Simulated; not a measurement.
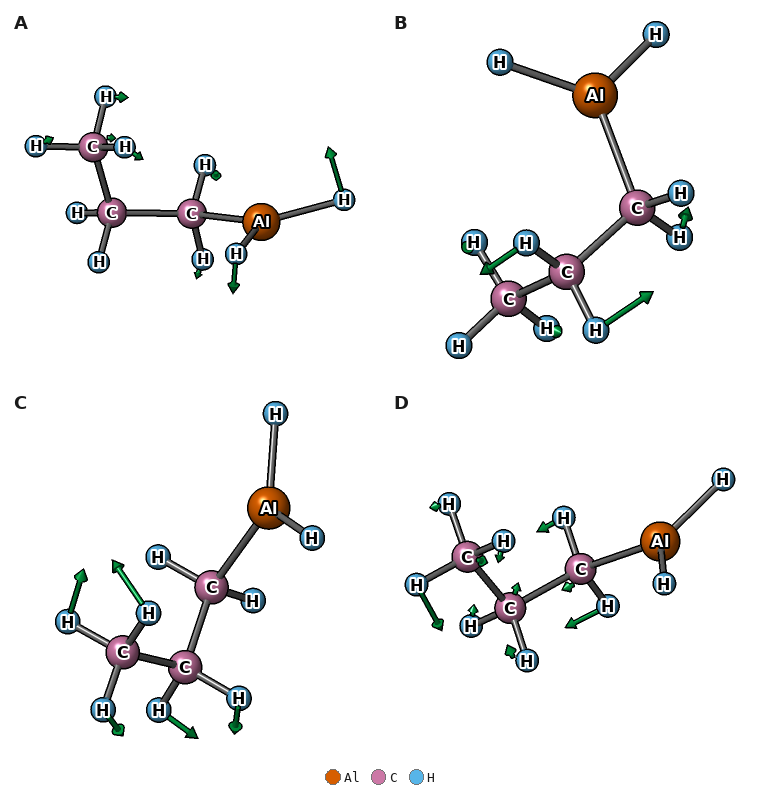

4 normal modes of one molecule or complex, as arrows. Harmonic vibrations computed with RKS PBE0-D4/def2-TZVP at a stationary point of the same level.

### Match the panels to the wavenumbers 76 cm⁻¹, 897 cm⁻¹, 1307 cm⁻¹, 1482 cm⁻¹.

A: 76 cm⁻¹, a torsion or out-of-plane motion in which bond lengths and bond angles hardly change
B: 1307 cm⁻¹, C–C–H bending
C: 1482 cm⁻¹, H–C–H bending
D: 897 cm⁻¹

Run time: a run of the PBE0-D4/def2-TZVP vibrational analysis behind this (13 atoms in its input) took 2.6 min of wall time on 4 threads of Arm Neoverse V2. The host was shared, and the program was a development build.
